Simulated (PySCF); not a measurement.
# C2H4O2Se (SMILES O=CC[SeH]=O) at CCSD(T)/6-31G

What is the vertical ionisation energy of C2H4O2Se at CCSD(T)/6-31G? 

The calculation is run with PySCF 2.14.0.

2 further runs of the same task are left out: 1 that didn't finish, 1 set aside as unsound or not needed.

### Step 1. The structure to begin with

C2H4O2Se has 9 atoms, charge 0, and is taken as a singlet. SMILES: `O=CC[SeH]=O`. The shape comes from GFN2-xTB, which is rough for such elements, and wasn't checked as a minimum. This is one conformer, not always the lowest.

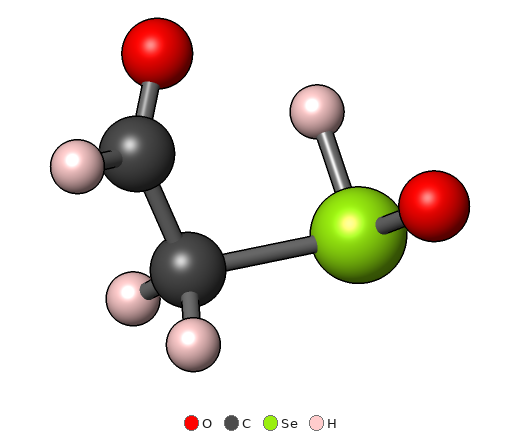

Viewed from a chosen angle; oxygen red, carbon dark grey, selenium green, hydrogen pink.

### Step 2. A single-point energy at CCSD(T)/6-31G

run.py reads:

```python
from pyscf import gto, scf, cc

mol = gto.M(
    atom=[
    ('O', (0.959270, -0.632430, 1.361930)),
    ('C', (1.052510, -0.496820, 0.175650)),
    ('C', (-0.124480, -0.317950, -0.729870)),
    ('Se', (-1.495130, 0.779360, 0.233610)),
    ('O', (-0.796980, 2.201610, 0.389660)),
    ('H', (2.034120, -0.500080, -0.330590)),
    ('H', (-0.578720, -1.284950, -0.948630)),
    ('H', (0.133030, 0.193240, -1.659530)),
    ('H', (-1.183630, 0.058010, 1.507780)),
],
    basis='6-31g',
    verbose=4,
    max_memory=1860,
)

mf = scf.RHF(mol)
mf.conv_tol = 1e-10
mf.kernel()
if not mf.converged:
    mf = mf.newton().run(mf.mo_coeff, mf.mo_occ)

mycc = cc.CCSD(mf, frozen=13)
mycc.kernel()
e_t = mycc.ccsd_t()
etot = mycc.e_tot + e_t
print(f'total energy: {etot:.8f} hartree')
```

Started as:

```
$ OMP_NUM_THREADS=1 python run.py
```

Output:

```text
PySCF version 2.14.0

[... 71 lines left out ...]
converged SCF energy = -2627.00382472968
[... 12 lines left out ...]
Init t2, MP2 energy = -2627.63704001199  E_corr(MP2) -0.633215282309172
[... 14 lines left out ...]
CCSD converged
[... 2 lines left out ...]
total energy: -2627.66976604 hartree
```

Run time: 18 s. Hardware: 1 thread of Intel Xeon Platinum 8259CL at 2.50GHz (Skylake/Cascade Lake), shared host; peak memory 0.27 GiB.

### Step 3. The doublet cation, same level

job.py reads:

```python
from pyscf import gto, cc

system = gto.M(
    atom='''
O      1.812758    -1.195119     2.573675
C      1.988956    -0.938854     0.331930
C     -0.235233    -0.600838    -1.379254
Se    -2.825386     1.472777     0.441459
O     -1.506074     4.160440     0.736351
H      3.843930    -0.945014    -0.624725
H     -1.093622    -2.428204    -1.792651
H      0.251390     0.365171    -3.136057
H     -2.236737     0.109623     2.849291
''',
    verbose=3,
    basis='6-31g',
    max_memory=1860,
    spin=1,
    charge=1,
    unit='bohr',
)

mf = system.UHF()
mf.conv_tol = 1e-10
mf.kernel()
if not mf.converged:
    mf = mf.newton().run(mf.mo_coeff, mf.mo_occ)

mycc = cc.CCSD(mf, frozen=13)
mycc.kernel()
e_t = mycc.ccsd_t()
etot = mycc.e_tot + e_t
print('E = %.10f Eh' % etot)
```

Started as:

```
$ OMP_NUM_THREADS=1 python job.py
```

Output:

```text
converged SCF energy = -2626.72046302429  <S^2> = 0.76170143  2S+1 = 2.0116674
E(UCCSD) = -2627.338047114623  E_corr = -0.6175840903326246
UCCSD(T) correction = -0.0149905002920103
E = -2627.3530376149 Eh
```

It took 1.9 min on 1 thread of Intel Xeon Platinum 8259CL at 2.50GHz (Skylake/Cascade Lake), shared host; peak memory 0.6 GiB.

### Step 4. What came out

At CCSD(T)/6-31G, 13 core orbitals frozen:

| quantity | value |
| --- | --- |
| singlet C2H4O2Se: total energy | -2627.66977 Eh |
| singlet C2H4O2Se: dipole moment (Hartree–Fock density) | 5.85 D |
| singlet C2H4O2Se: HOMO energy (Hartree–Fock orbitals) | -10.29 eV |
| singlet C2H4O2Se: LUMO energy (Hartree–Fock orbitals) | 2.44 eV |
| singlet C2H4O2Se: HOMO–LUMO gap (Hartree–Fock orbitals) | 12.73 eV |
| singlet C2H4O2Se: correlation energy (13 core orbitals frozen) | -665.9 mEh |
| singlet C2H4O2Se: (T) correction | -16.69 mEh |
| singlet C2H4O2Se: T1 diagnostic | 0.018 |
| doublet cation: total energy | -2627.35304 Eh |
| doublet cation: HOMO energy (Hartree–Fock orbitals) (highest over α and β) | -17.32 eV |
| doublet cation: LUMO energy (Hartree–Fock orbitals) (lowest over α and β) | -5.37 eV |
| doublet cation: correlation energy (13 core orbitals frozen) | -632.6 mEh |
| doublet cation: (T) correction | -14.99 mEh |
| doublet cation: ⟨S²⟩ of the reference determinant | 0.762 |
| doublet cation: T1 diagnostic | 0.026 |
| vertical ionisation energy (to the doublet cation) | 8.619 eV |

**Reading.** Removing an electron at fixed nuclei costs 8.62 eV (199 kcal/mol). Mulliken charges (singlet C2H4O2Se) of the mean-field density run from -0.87 on O5 to +1.10 on Se4; they depend strongly on the basis. The triples (singlet C2H4O2Se) make up 2.5 % of the correlation energy. The triples (doublet cation) make up 2.4 % of the correlation energy.
